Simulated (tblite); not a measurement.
**C₂H₆N₂O: polarizability calculation**

The run: polarizability calculation of C₂H₆N₂O, SMILES N=COCN. Method and program: GFN2-xTB, R-SCC (tblite 0.8.0).

The geometry comes from this level: GFN2-xTB.

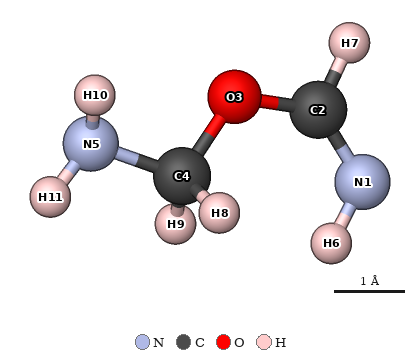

*The structure as given in the input (ball-and-stick view, seen at a tilt; atoms are numbered from 1 in the order of the input).*

Bond lengths as drawn: C–H 1.09 to 1.11 Å, C–N 1.25 to 1.44 Å, C–O 1.34 to 1.41 Å and H–N 1.01 to 1.02 Å.

### The input (script.py)
```python
import json
import numpy as np
from tblite.interface import Calculator
from tblite.library import ffi
from tblite.interface import symbols_to_numbers

symbols = list(map(str, np.loadtxt("input.xyz", skiprows=2, usecols=0, dtype=str, ndmin=1)))
numbers = np.array(symbols_to_numbers(symbols))
positions = np.loadtxt("input.xyz", skiprows=2, usecols=(1, 2, 3), ndmin=2) / 0.5291772

def dipole(field):
    xtb = Calculator("GFN2-xTB", numbers, positions, charge=0, uhf=0)
    xtb.set("verbosity", 0)
    xtb.set("accuracy", 0.01)
    xtb.add("electric-field", ffi.new("double[3]", list(field)))
    return xtb.singlepoint()

F = 0.0005  # field step, atomic units
res = dipole([0.0, 0.0, 0.0])
alpha = np.array([(dipole(F * v).get('dipole') - dipole(-F * v).get('dipole')) / (2 * F) for v in np.eye(3)])
print(f"E = {res.get('energy'):.8f} Eh")
print("polarizability tensor (bohr^3)")
for row in alpha:
    print("".join(f"{v:12.4f}" for v in row))
w = np.linalg.eigvalsh((alpha + alpha.T) / 2)
print("principal values", np.round(w, 3), " isotropic %.3f" % w.mean())
out = {k: np.asarray(res.get(k)).tolist() for k in ("energy", "gradient", "charges", "dipole", "orbital-energies", "orbital-occupations")}
out.update(symbols=symbols, positions=(positions * 0.529177210903).tolist(), alpha=alpha.tolist())
json.dump(out, open("results.json", "w"))
```

### File input.xyz
```
11

N     -0.708660     2.169970     0.361190
C      0.333730     1.555920     0.669350
O      0.722920     0.289680     0.446740
C     -0.159410    -0.575420    -0.240880
N      0.385290    -1.899860    -0.127220
H     -1.414320     1.642800    -0.146490
H      1.110420     2.086730     1.211160
H     -0.268250    -0.210710    -1.286940
H     -1.150980    -0.569100     0.237900
H      1.331350    -1.924630    -0.489480
H     -0.182100    -2.565380    -0.635330
```

Hardware: 1 thread of Arm Neoverse V1, 24 GiB of memory available, shared host.

Launch command:
```bash
python script.py
```

### Output
```
E = -17.20868641 Eh
polarizability tensor (bohr^3)
     26.5185     -2.9176      4.1608
     -2.9176     31.0786      4.9035
      4.1608      4.9035     14.8984
principal values [11.938 27.569 32.989]  isotropic 24.165
```

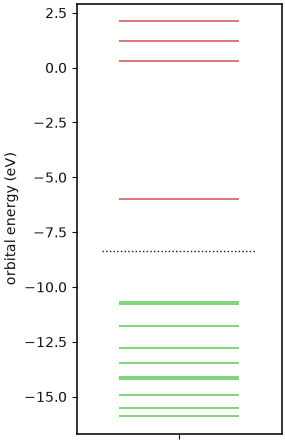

*Orbital energies near the frontier; the dotted line parts filled from empty levels, and levels within 0.02 eV of each other stand side by side.*

Highest filled −10.69 eV, lowest empty −6.01 eV, 4.68 eV apart.

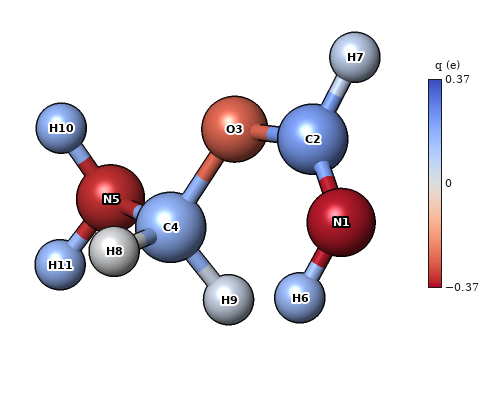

*Mulliken charges, as the colour of each atom (ball-and-stick view, seen at a tilt; atoms are numbered from 1 in the order of the input).*

By element: N −0.35 to −0.34, C +0.17 to +0.22, O −0.27 and H 0.00 to +0.16 e.

### Summary

```csv
quantity,value
outcome,converged
total energy,−17.208686 hartree
basis functions,26
largest force,0.024 eV/Å
HOMO,−10.69 eV
LUMO,−6.01 eV
dipole moment,3.29 D
peak memory,0.11 GiB
```

### Notes

Settings chosen away from the usual ones: displacement.

Cost: the tblite run behind this (11 atoms in its input) took 0.18 s (wall time) on one thread of Arm Neoverse V1. The machine was shared with other jobs.
